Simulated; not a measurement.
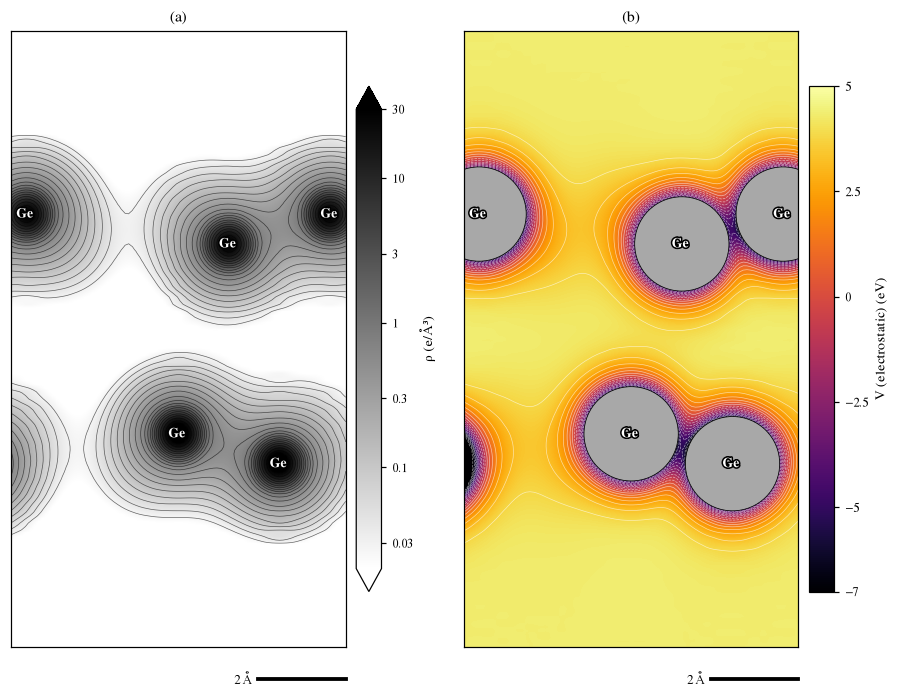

*Ge (slab). (a) valence electron density; (b) electrostatic potential energy of an electron on the (110) plane of the calculation cell, a cut from vacuum to vacuum. Grey discs cover the atomic cores in the potential map.*

A point of a scan over the structure, not its minimum; PAW files of the earlier set (soft_1).

The calculation used DFT PBE+D3(BJ), scalar-relativistic, plane waves, PAW.

In a PAW calculation such maps are meaningful between the atoms, not at the nuclei.

What do the fields say about this system?

Answer. The plane passes through Ge nuclei. Ge–Ge (2.42 Å): the density is about 0.51 e/Å³ at the midpoint. The density dies away to nearly zero in the vacuum. Outside the cores the potential energy rises away from the atoms and is highest in the vacuum; its zero is arbitrary.

The PBE+D3(BJ) single point behind this (4 atoms in its input) took 28 s of wall time on one thread of Intel Xeon Platinum 8488C (Sapphire Rapids), with a peak memory of 0.61 GiB. The host was shared with other jobs. The program was a development build.
